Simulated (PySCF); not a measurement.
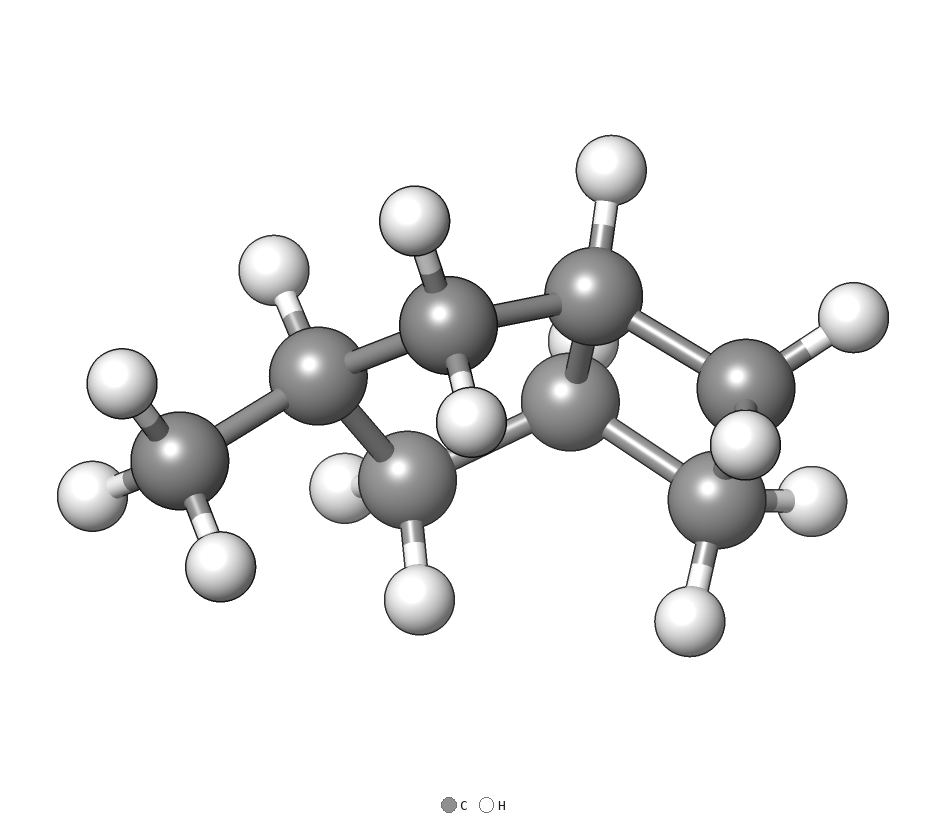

A ball-and-stick model of a molecule.

Computed geometry: GFN2-xTB optimisation. No frequency run is at hand to confirm it as a minimum.

Identify the structure.

It has 22 atoms: 8 carbon and 14 hydrogen (C₈H₁₄). Its SMILES string is `C[C@H]1C[C@H]2CC[C@H]2C1`. Independent rings (smallest set): 1 of 4 members, 1 of 5 members. Coordination, clear cases only: 4 C tetrahedral.

The parts below concern this one geometry. Atoms keep their numbers from picture to picture.

Geometry

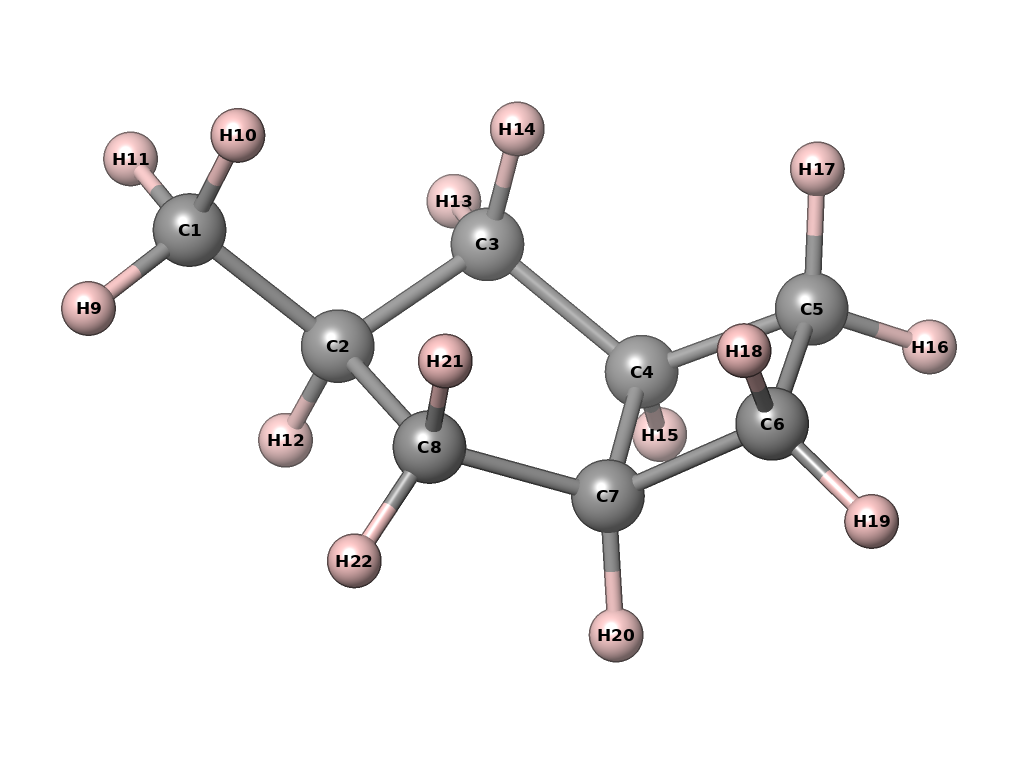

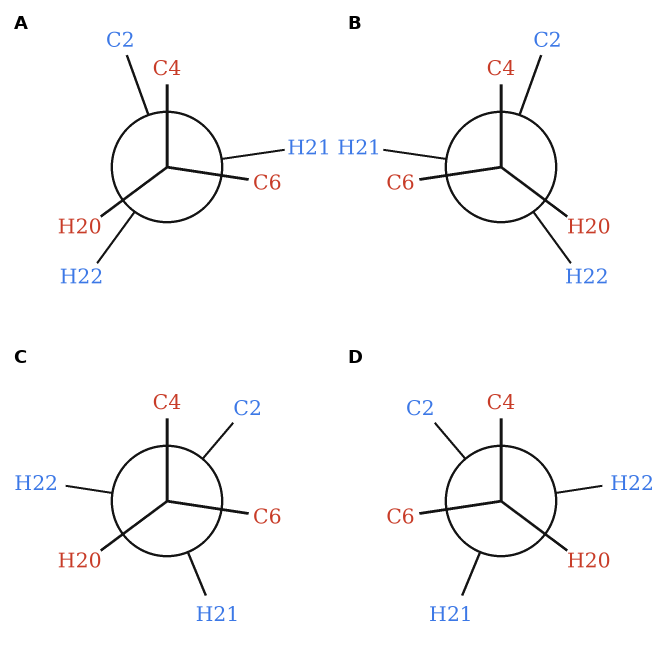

Depth is shown by fading: the farther an atom, the more it takes the colour of the background. Bonds that would overlap in a projection are set slightly apart. No frequency run is at hand to confirm it as a minimum.

Which Newman projection shows the view along C7–C8, with C7 in front?

Answer. B. The torsion angle C4–C7–C8–C2 is 20°, synperiplanar.

Electronic properties

No frequency run is at hand to confirm it as a minimum. Method: PBE0/pcSseg-1, gas phase (PySCF 2.14.0).

Computed properties:

- dipole moment: 0.24 D
- HOMO energy (Kohn–Sham orbital): −8.06 eV
- LUMO energy (Kohn–Sham orbital): 1.23 eV
- HOMO–LUMO gap: 9.29 eV

NMR shielding

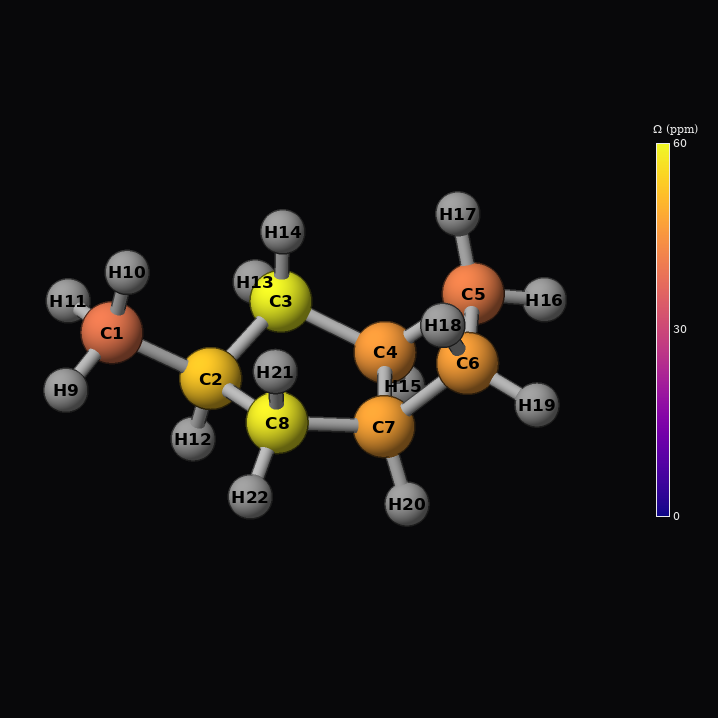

The C atoms are coloured by the span of their shielding tensor. No frequency run is at hand to confirm it as a minimum. Level of theory: GIAO PBE0/pcSseg-1 NMR shielding, non-relativistic, gas phase (PySCF 2.14.0). Principal shieldings σ11 ≤ σ22 ≤ σ33, span Ω = σ33 − σ11, skew κ = 3(σiso − σ22)/Ω.

Give the shielding tensors of the C atoms.

```
atom    σ11    σ22    σ33   σiso     Ω      κ
  C1  146.6  161.5  187.1  165.1  40.5   0.26
  C2  111.8  154.2  164.9  143.7  53.1  −0.60
  C3  106.4  140.6  165.8  137.6  59.4  −0.15
  C4  119.2  156.8  165.5  147.2  46.3  −0.62
  C5  138.4  162.4  180.3  160.4  41.9  −0.15
  C6  134.7  158.6  181.7  158.3  47.1  −0.02
  C7  118.3  159.2  166.0  147.8  47.6  −0.72
  C8  106.7  139.6  165.1  137.1  58.4  −0.13
```

Shieldings and span in ppm.

Charges

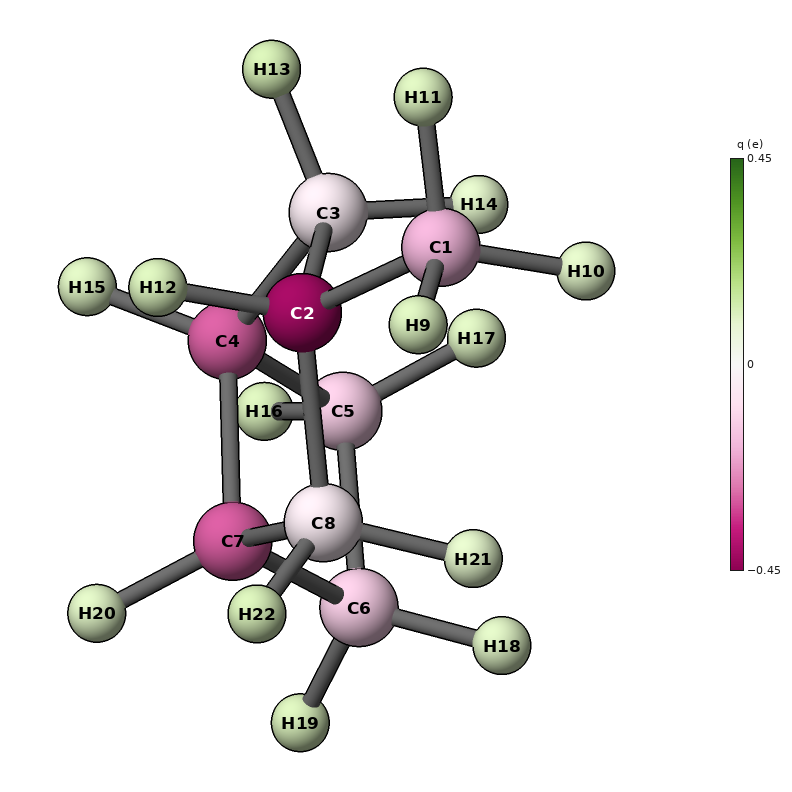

Atoms are coloured by their Mulliken charges. No frequency run is at hand to confirm it as a minimum. Properties computed with PBE0/pcSseg-1, gas phase (PySCF 2.14.0).

Which atom carries the highest charge (most positive or least negative)?

Answer. H13, H19, H22 (0.12 e).

And the lowest?

Answer. C2 (−0.41 e).

List the Mulliken charges.

```csv
atom,value (e)
C1,−0.18
C2,−0.41
C3,−0.05
C4,−0.29
C5,−0.13
C6,−0.13
C7,−0.29
C8,−0.04
H9,0.11
H10,0.10
H11,0.11
H12,0.11
H13,0.12
H14,0.10
H15,0.11
H16,0.11
H17,0.11
H18,0.11
H19,0.12
H20,0.10
H21,0.10
H22,0.12
```

Ring current

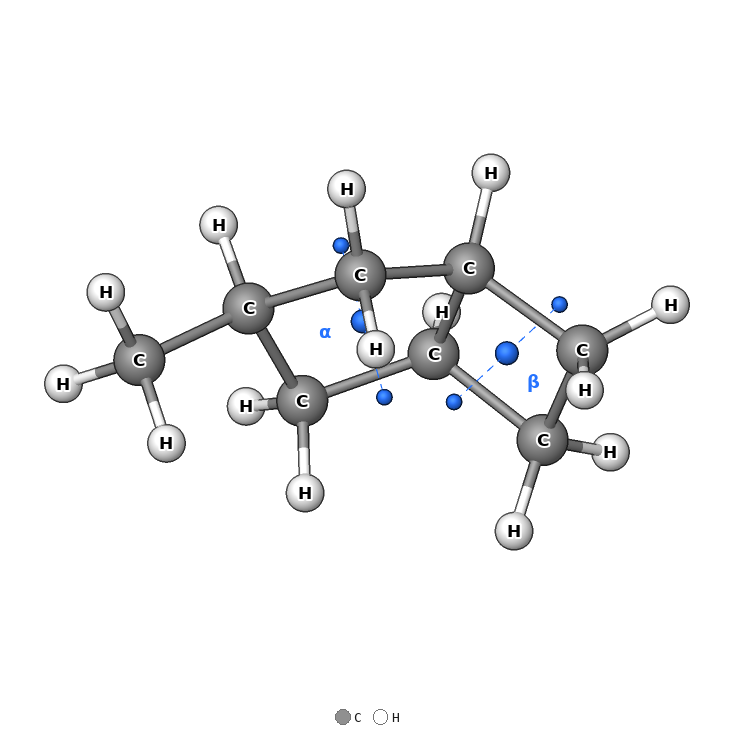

The small points mark where nucleus-independent chemical shifts (NICS) were computed: at the centre of each lettered ring and 1 Å above and below it. No frequency run is at hand to confirm it as a minimum. Level of theory: GIAO PBE0/pcSseg-1 NMR shielding, non-relativistic, gas phase (PySCF 2.14.0).

Give NICS(0), NICS(1) and the out-of-plane component NICS(1)zz for each ring (means of the two sides).

```
ring  members  NICS(0)  NICS(1)  NICS(1)zz
   α       C5     −4.6     −3.5       −2.8
   β       C4      0.5     −0.2        4.5
```

Values in ppm.

What do the values say about the ring currents?

Answer. Ring α: weak, as in a non-aromatic ring. NICS is one index among several.

Mulliken values depend strongly on the basis set and can even reverse the polarity of a bond.

Timing: the PBE0/pcSseg-1 NMR shielding run behind this (22 atoms in its input) needed 31 s of wall time on one thread (processor not recorded).
